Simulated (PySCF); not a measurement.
# Run report: CH₃NO, single-point calculation

System: CH₃NO, SMILES NC=O.
Method: CCSD(T)/ma-def2-TZVP, RHF, sfX2C (PySCF 2.14.0).

The geometry was optimised with PBE50/4-31G.

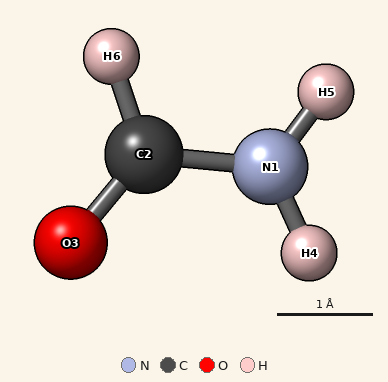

The input geometry (ball-and-stick view, seen on its broad side; atoms are numbered from 1 in the order of the input).

**Summary**

| quantity | value |
| --- | --- |
| outcome | converged |
| total energy | −169.730031 hartree |
| SCF energy | −169.098605 hartree |
| correlation energy | −0.631426 hartree |
| (T) correction | −0.025280 hartree |
| basis functions | 123 |
| T1 diagnostic | 0.016 |
| HOMO of the SCF reference | −11.49 eV |
| LUMO of the SCF reference | 1.03 eV |
| hardware | 1 thread of Intel Xeon @ 2.50GHz (Skylake/Cascade Lake), 189 GiB of memory available, shared host |
| wall time | 2.3 min |
| peak memory | 2 GiB |

**Input file (run.py)**
```python
# NC=O
from pyscf import gto, cc

molecule = gto.M(
    atom=[
    ('N', (0.065338, -0.584609, -0.342959)),
    ('C', (-0.206344, 0.568537, 0.292510)),
    ('O', (-1.323616, 0.933682, 0.628497)),
    ('H', (-0.683263, -1.206361, -0.568743)),
    ('H', (0.994127, -0.839093, -0.596823)),
    ('H', (0.679812, 1.170259, 0.489817)),
],
    basis='ma-def2-tzvp',
    verbose=4,
    charge=0,
    max_memory=1860,
)

mf = molecule.RHF()
mf = mf.sfx2c1e()
mf.kernel()

mycc = cc.CCSD(mf, frozen=3)
mycc.kernel()
e_t = mycc.ccsd_t()
energy = mycc.e_tot + e_t
print('E(%s) = %.9f' % ('CCSD(T)', energy))
mf.analyze()
```

Launch command:
```bash
OMP_NUM_THREADS=1 python run.py
```

**Log**
```
PySCF version 2.14.0

[INPUT] num. atoms = 6
[INPUT] num. electrons = 24
[INPUT] charge = 0
[INPUT] spin (= nelec alpha-beta = 2S) = 0
[INPUT] symmetry False subgroup None
[INPUT] Mole.unit = angstrom
[INPUT] Symbol           X                Y                Z      unit          X                Y                Z       unit  Magmom
[INPUT]  1 N      0.065338000000  -0.584609000000  -0.342959000000 AA    0.123470925527  -1.104750899956  -0.648098581955 Bohr   0.0
[INPUT]  2 C     -0.206344000000   0.568537000000   0.292510000000 AA   -0.389933647447   1.074379221682   0.552763788697 Bohr   0.0
[INPUT]  3 O     -1.323616000000   0.933682000000   0.628497000000 AA   -2.501271734092   1.764403267436   1.187687200111 Bohr   0.0
[INPUT]  4 H     -0.683263000000  -1.206361000000  -0.568743000000 AA   -1.291179941049  -2.279691897356  -1.074768505264 Bohr   0.0
[INPUT]  5 H      0.994127000000  -0.839093000000  -0.596823000000 AA    1.878627763035  -1.585655963040  -1.127832014841 Bohr   0.0
[INPUT]  6 H      0.679812000000   1.170259000000   0.489817000000 AA    1.284658496193   2.211469004807   0.925619981156 Bohr   0.0

nuclear repulsion = 71.423530998482
number of shells = 51
number of NR pGTOs = 174
number of NR cGTOs = 123
basis = ma-def2-tzvp
ecp = {}

******** <class 'pyscf.x2c.sfx2c1e.sfX2C1eRHF'> ********
method = sfX2C1eRHF
initial guess = minao
damping factor = 0
level_shift factor = 0
DIIS = <class 'pyscf.scf.diis.CDIIS'>
diis_start_cycle = 1
diis_space = 8
diis_damp = 0
SCF conv_tol = 1e-09
SCF conv_tol_grad = None
SCF max_cycles = 50
direct_scf = True
direct_scf_tol = 1e-13

******** <class 'pyscf.x2c.sfx2c1e.SpinFreeX2CHelper'> ********
approx = 1e
xuncontract = 1
Set gradient conv threshold to 3.16228e-05
Initial guess from minao.
init E= -169.555519606918
  HOMO = -0.324830403538474  LUMO = 0.0407472375614468  gap/eV = 9.94787
cycle= 1 E= -168.972061094015  delta_E= 0.583  |g|= 0.745  |ddm|= 1.66
  HOMO = -0.309771193635633  LUMO = 0.0227780397064912  gap/eV = 9.04913
cycle= 2 E= -169.025932182776  delta_E= -0.0539  |g|= 0.639  |ddm|= 0.92
  HOMO = -0.426309454630977  LUMO = 0.0348009222291665  gap/eV = 12.54745
cycle= 3 E= -169.097026267802  delta_E= -0.0711  |g|= 0.0537  |ddm|= 0.419
  HOMO = -0.422650800223461  LUMO = 0.0374780405957971  gap/eV = 12.52074
cycle= 4 E= -169.098352979645  delta_E= -0.00133  |g|= 0.0187  |ddm|= 0.0671
  HOMO = -0.422948230756442  LUMO = 0.0378248181223952  gap/eV = 12.53827
cycle= 5 E= -169.09854600646  delta_E= -0.000193  |g|= 0.00753  |ddm|= 0.0305
  HOMO = -0.422742879558618  LUMO = 0.0377989026047167  gap/eV = 12.53198
cycle= 6 E= -169.09859400674  delta_E= -4.8e-05  |g|= 0.00385  |ddm|= 0.0164
  HOMO = -0.4222934617082  LUMO = 0.0379223241429543  gap/eV = 12.52311
cycle= 7 E= -169.09860423243  delta_E= -1.02e-05  |g|= 0.00128  |ddm|= 0.00881
  HOMO = -0.422479069180365  LUMO = 0.0379613278544504  gap/eV = 12.52922
cycle= 8 E= -169.098605182364  delta_E= -9.5e-07  |g|= 0.000374  |ddm|= 0.00268
  HOMO = -0.422393190613404  LUMO = 0.0379719552439788  gap/eV = 12.52717
cycle= 9 E= -169.098605251688  delta_E= -6.93e-08  |g|= 9.66e-05  |ddm|= 0.000581
  HOMO = -0.422386201379948  LUMO = 0.0379734657130584  gap/eV = 12.52702
cycle= 10 E= -169.098605258227  delta_E= -6.54e-09  |g|= 2.15e-05  |ddm|= 0.000192
  HOMO = -0.422382856456167  LUMO = 0.0379731046226013  gap/eV = 12.52692
cycle= 11 E= -169.098605258508  delta_E= -2.81e-10  |g|= 3.7e-06  |ddm|= 3.73e-05
  HOMO = -0.422382730198832  LUMO = 0.0379730787919534  gap/eV = 12.52692
Extra cycle  E= -169.098605258515  delta_E= -6.88e-12  |g|= 1.6e-06  |ddm|= 4.66e-06
converged SCF energy = -169.098605258515

******** <class 'pyscf.cc.ccsd.CCSD'> ********
CC2 = 0
CCSD nocc = 9, nmo = 120
frozen orbitals 3
max_cycle = 50
direct = 0
conv_tol = 1e-07
conv_tol_normt = 1e-05
diis_space = 6
diis_start_cycle = 0
diis_start_energy_diff = 1e+09
Init t2, MP2 energy = -169.69344702742  E_corr(MP2) -0.594841768904239
Init E_corr(CCSD) = -0.594841768905285
cycle = 1  E_corr(CCSD) = -0.587329893427261  dE = 0.00751187548  norm(t1,t2) = 0.0661274
cycle = 2  E_corr(CCSD) = -0.605088898334486  dE = -0.0177590049  norm(t1,t2) = 0.0223576
cycle = 3  E_corr(CCSD) = -0.60421822675864  dE = 0.000870671576  norm(t1,t2) = 0.0144381
cycle = 4  E_corr(CCSD) = -0.606012361129439  dE = -0.00179413437  norm(t1,t2) = 0.0053885
cycle = 5  E_corr(CCSD) = -0.606303297901797  dE = -0.000290936772  norm(t1,t2) = 0.00173253
cycle = 6  E_corr(CCSD) = -0.606195871299592  dE = 0.000107426602  norm(t1,t2) = 0.000615014
cycle = 7  E_corr(CCSD) = -0.606138688784946  dE = 5.71825146e-05  norm(t1,t2) = 0.000201999
cycle = 8  E_corr(CCSD) = -0.60614071505105  dE = -2.0262661e-06  norm(t1,t2) = 7.19015e-05
cycle = 9  E_corr(CCSD) = -0.606147266351467  dE = -6.55130042e-06  norm(t1,t2) = 3.10154e-05
cycle = 10  E_corr(CCSD) = -0.606146088293221  dE = 1.17805825e-06  norm(t1,t2) = 1.23772e-05
cycle = 11  E_corr(CCSD) = -0.606146156680407  dE = -6.83871858e-08  norm(t1,t2) = 4.73619e-06
```

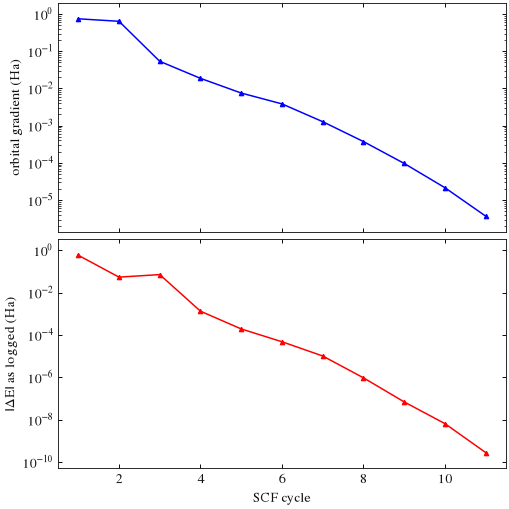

Convergence of the self-consistent field: orbital gradient and size of the energy change against the SCF cycle. The residual falls at every step.

```
CCSD converged
E(CCSD) = -169.7047514151957  E_corr = -0.6061461566804067
CCSD(T) correction = -0.02528004473297
E(CCSD(T)) = -169.730031460
**** SCF Summaries ****
Total Energy =                        -169.098605258515306
Nuclear Repulsion Energy =              71.423530998482036
One-electron Energy =                 -372.152504211469591
Two-electron Energy =                  131.630367954472263
Two-electron Coulomb Energy =          152.782648468765387
DFT Exchange-Correlation Energy =      -21.152280514293125
HOMO-LUMO gap [eV] =                    12.526919624997650
**** MO energy ****
MO #1   energy= -20.5379849429118  occ= 2
MO #2   energy= -15.6033024026106  occ= 2
MO #3   energy= -11.3575012636853  occ= 2
MO #4   energy= -1.381337996621    occ= 2
MO #5   energy= -1.22907928874307  occ= 2
MO #6   energy= -0.859953738040684 occ= 2
MO #7   energy= -0.759485846079162 occ= 2
MO #8   energy= -0.678982582763417 occ= 2
MO #9   energy= -0.606652166504514 occ= 2
MO #10  energy= -0.572733419516773 occ= 2
MO #11  energy= -0.436488890448425 occ= 2
MO #12  energy= -0.422382730198832 occ= 2
MO #13  energy= 0.0379730787919534 occ= 0
MO #14  energy= 0.0654439443241164 occ= 0
MO #15  energy= 0.0764899527553072 occ= 0
MO #16  energy= 0.0786052731060032 occ= 0
MO #17  energy= 0.117049077090333  occ= 0
MO #18  energy= 0.123748305472873  occ= 0
MO #19  energy= 0.140441823852687  occ= 0
MO #20  energy= 0.179132084521758  occ= 0
MO #21  energy= 0.187733005640191  occ= 0
MO #22  energy= 0.201683705405892  occ= 0
MO #23  energy= 0.239079222627616  occ= 0
MO #24  energy= 0.241290769979407  occ= 0
MO #25  energy= 0.256239840641109  occ= 0
MO #26  energy= 0.280996621552547  occ= 0
MO #27  energy= 0.283706993186966  occ= 0
MO #28  energy= 0.320265668913752  occ= 0
MO #29  energy= 0.411437563789519  occ= 0
MO #30  energy= 0.44851239631204   occ= 0
MO #31  energy= 0.455836026631404  occ= 0
MO #32  energy= 0.49515929263696   occ= 0
MO #33  energy= 0.508192781140035  occ= 0
MO #34  energy= 0.631788360309983  occ= 0
MO #35  energy= 0.651740941952738  occ= 0
MO #36  energy= 0.661766985496838  occ= 0
MO #37  energy= 0.697586337674576  occ= 0
MO #38  energy= 0.727415437603041  occ= 0
MO #39  energy= 0.743656998205466  occ= 0
MO #40  energy= 0.774266926889776  occ= 0
MO #41  energy= 0.834585624453952  occ= 0
MO #42  energy= 0.840029247237385  occ= 0
MO #43  energy= 0.87370722225203   occ= 0
MO #44  energy= 0.903774168235795  occ= 0
MO #45  energy= 0.950349371329427  occ= 0
MO #46  energy= 0.995986960759273  occ= 0
MO #47  energy= 1.01287340978246   occ= 0
MO #48  energy= 1.20971957682953   occ= 0
MO #49  energy= 1.22643019685175   occ= 0
MO #50  energy= 1.30744081235561   occ= 0
MO #51  energy= 1.4242176676076    occ= 0
MO #52  energy= 1.5762207942991    occ= 0
MO #53  energy= 1.58691623083066   occ= 0
MO #54  energy= 1.64491552195578   occ= 0
MO #55  energy= 1.68754343397023   occ= 0
MO #56  energy= 1.75544558504669   occ= 0
MO #57  energy= 1.7624232365868    occ= 0
MO #58  energy= 1.81641287095191   occ= 0
MO #59  energy= 1.90963803569907   occ= 0
MO #60  energy= 1.91807081881739   occ= 0
MO #61  energy= 2.0025248370445    occ= 0
MO #62  energy= 2.09496061421238   occ= 0
MO #63  energy= 2.11220725353976   occ= 0
MO #64  energy= 2.14686779094329   occ= 0
MO #65  energy= 2.22869428666811   occ= 0
MO #66  energy= 2.23071319531127   occ= 0
MO #67  energy= 2.29622782392624   occ= 0
MO #68  energy= 2.52580898657683   occ= 0
MO #69  energy= 2.54346016672576   occ= 0
MO #70  energy= 2.57443907659522   occ= 0
MO #71  energy= 2.61443551694831   occ= 0
MO #72  energy= 2.62569673463291   occ= 0
MO #73  energy= 2.72454669625586   occ= 0
MO #74  energy= 2.878942193512     occ= 0
MO #75  energy= 2.91311526330165   occ= 0
MO #76  energy= 2.97863723376403   occ= 0
MO #77  energy= 3.10744803410258   occ= 0
MO #78  energy= 3.13022621317781   occ= 0
MO #79  energy= 3.15449810383241   occ= 0
MO #80  energy= 3.17537369165549   occ= 0
MO #81  energy= 3.29047048705061   occ= 0
MO #82  energy= 3.33653229630011   occ= 0
MO #83  energy= 3.39523615514402   occ= 0
MO #84  energy= 3.4389926724996    occ= 0
MO #85  energy= 3.49561849180815   occ= 0
MO #86  energy= 3.51961121755256   occ= 0
MO #87  energy= 3.56758437952844   occ= 0
MO #88  energy= 3.60417295216233   occ= 0
MO #89  energy= 3.84942756502445   occ= 0
MO #90  energy= 3.87181044421499   occ= 0
MO #91  energy= 3.96199150190449   occ= 0
MO #92  energy= 3.99270655957648   occ= 0
MO #93  energy= 4.10900548357194   occ= 0
MO #94  energy= 4.24058054971607   occ= 0
MO #95  energy= 4.52941610696681   occ= 0
MO #96  energy= 4.65552211548464   occ= 0
MO #97  energy= 4.78174452957069   occ= 0
MO #98  energy= 4.78487186893024   occ= 0
MO #99  energy= 5.00796073048928   occ= 0
MO #100 energy= 5.0881906658204    occ= 0
MO #101 energy= 5.22808246885683   occ= 0
MO #102 energy= 5.39650016167591   occ= 0
MO #103 energy= 5.46149350076046   occ= 0
MO #104 energy= 5.48130008952614   occ= 0
MO #105 energy= 5.59285240412791   occ= 0
MO #106 energy= 5.61744014152692   occ= 0
MO #107 energy= 5.67764044402324   occ= 0
MO #108 energy= 5.68231267566209   occ= 0
MO #109 energy= 5.738209205497     occ= 0
MO #110 energy= 6.08044864971142   occ= 0
MO #111 energy= 6.1503853928174    occ= 0
MO #112 energy= 6.40073692892589   occ= 0
MO #113 energy= 6.55888579331396   occ= 0
MO #114 energy= 6.84466588564907   occ= 0
MO #115 energy= 6.88661345001035   occ= 0
MO #116 energy= 6.97179892215795   occ= 0
MO #117 energy= 7.02660914902389   occ= 0
MO #118 energy= 7.33315342566289   occ= 0
MO #119 energy= 7.49656365782588   occ= 0
MO #120 energy= 7.63868594890585   occ= 0
MO #121 energy= 23.9896668676897   occ= 0
MO #122 energy= 32.9177919173012   occ= 0
MO #123 energy= 44.7930995192913   occ= 0
 ** Mulliken pop on meta-lowdin orthogonal AOs  **
 ** Mulliken pop  **
pop of  0 N 1s            1.99999
pop of  0 N 2s            1.23024
pop of  0 N 3s            0.00278
pop of  0 N 4s            0.00184
pop of  0 N 5s            0.00076
pop of  0 N 6s            0.00046
pop of  0 N 2px           1.25429
pop of  0 N 2py           1.31413
pop of  0 N 2pz           1.62138
pop of  0 N 3px           0.00403
pop of  0 N 3py           0.00729
pop of  0 N 3pz           0.01831
pop of  0 N 4px           0.00234
pop of  0 N 4py           0.00101
pop of  0 N 4pz           0.00041
pop of  0 N 5px           0.00092
pop of  0 N 5py           0.00132
pop of  0 N 5pz           0.00049
pop of  0 N 3dxy          0.00170
pop of  0 N 3dyz          0.00218
pop of  0 N 3dz^2         0.00153
pop of  0 N 3dxz          0.00061
pop of  0 N 3dx2-y2       0.00277
pop of  0 N 4dxy          0.00027
pop of  0 N 4dyz          0.00015
pop of  0 N 4dz^2         0.00010
pop of  0 N 4dxz          0.00014
pop of  0 N 4dx2-y2       0.00011
pop of  0 N 4f-3          0.00067
pop of  0 N 4f-2          0.00037
pop of  0 N 4f-1          0.00048
pop of  0 N 4f+0          0.00035
pop of  0 N 4f+1          0.00024
pop of  0 N 4f+2          0.00047
pop of  0 N 4f+3          0.00039
pop of  1 C 1s            1.99999
pop of  1 C 2s            0.90821
pop of  1 C 3s            0.00969
pop of  1 C 4s            0.00070
pop of  1 C 5s            0.00059
pop of  1 C 6s            0.00018
pop of  1 C 2px           0.95541
pop of  1 C 2py           0.87511
pop of  1 C 2pz           0.74318
pop of  1 C 3px           0.01214
pop of  1 C 3py           0.00823
pop of  1 C 3pz           0.00301
pop of  1 C 4px           0.00081
pop of  1 C 4py           0.00079
pop of  1 C 4pz           0.00040
pop of  1 C 5px           0.00047
pop of  1 C 5py           0.00064
pop of  1 C 5pz           0.00049
pop of  1 C 3dxy          0.00562
pop of  1 C 3dyz          0.00401
pop of  1 C 3dz^2         0.00572
pop of  1 C 3dxz          0.00495
pop of  1 C 3dx2-y2       0.00564
pop of  1 C 4dxy          0.00058
pop of  1 C 4dyz          0.00008
pop of  1 C 4dz^2         0.00006
pop of  1 C 4dxz          0.00021
pop of  1 C 4dx2-y2       0.00026
pop of  1 C 4f-3          0.00115
pop of  1 C 4f-2          0.00038
pop of  1 C 4f-1          0.00038
pop of  1 C 4f+0          0.00044
pop of  1 C 4f+1          0.00054
pop of  1 C 4f+2          0.00060
pop of  1 C 4f+3          0.00047
pop of  2 O 1s            2.00000
pop of  2 O 2s            1.68990
pop of  2 O 3s            0.00971
pop of  2 O 4s            0.00065
pop of  2 O 5s            0.00046
pop of  2 O 6s            0.00032
pop of  2 O 2px           1.52077
pop of  2 O 2py           1.75820
pop of  2 O 2pz           1.55319
pop of  2 O 3px           0.00313
pop of  2 O 3py           0.00726
pop of  2 O 3pz           0.00357
pop of  2 O 4px           0.00046
pop of  2 O 4py           0.00096
pop of  2 O 4pz           0.00115
pop of  2 O 5px           0.00064
pop of  2 O 5py           0.00028
pop of  2 O 5pz           0.00030
pop of  2 O 3dxy          0.00438
pop of  2 O 3dyz          0.00058
pop of  2 O 3dz^2         0.00217
pop of  2 O 3dxz          0.00479
pop of  2 O 3dx2-y2       0.00499
pop of  2 O 4dxy          0.00023
pop of  2 O 4dyz          0.00003
pop of  2 O 4dz^2         0.00009
pop of  2 O 4dxz          0.00021
pop of  2 O 4dx2-y2       0.00027
pop of  2 O 4f-3          0.00036
pop of  2 O 4f-2          0.00010
pop of  2 O 4f-1          0.00002
pop of  2 O 4f+0          0.00012
pop of  2 O 4f+1          0.00016
pop of  2 O 4f+2          0.00020
pop of  2 O 4f+3          0.00021
pop of  3 H 1s            0.72589
pop of  3 H 2s            0.00714
pop of  3 H 3s            0.00462
pop of  3 H 2px           0.00067
pop of  3 H 2py           0.00066
pop of  3 H 2pz           0.00095
pop of  4 H 1s            0.73198
pop of  4 H 2s            0.00661
pop of  4 H 3s            0.00441
pop of  4 H 2px           0.00088
pop of  4 H 2py           0.00045
pop of  4 H 2pz           0.00120
pop of  5 H 1s            0.90612
pop of  5 H 2s            0.00741
pop of  5 H 3s            0.00302
pop of  5 H 2px           0.00106
pop of  5 H 2py           0.00119
pop of  5 H 2pz           0.00023
 ** Mulliken atomic charges  **
charge of    0N =     -0.47451
charge of    1C =      0.44886
charge of    2O =     -0.56987
charge of    3H =      0.26008
charge of    4H =      0.25447
charge of    5H =      0.08098
Dipole moment(X, Y, Z, Debye):  3.47514, -2.26029, -1.63047
```

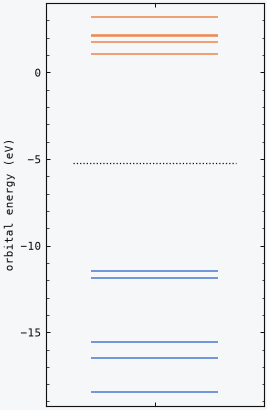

Orbital energies near the frontier (SCF reference); the dotted line parts filled from empty levels, and levels within 0.02 eV of each other stand side by side. Highest filled −11.49 eV, lowest empty 1.03 eV, 12.52 eV apart.
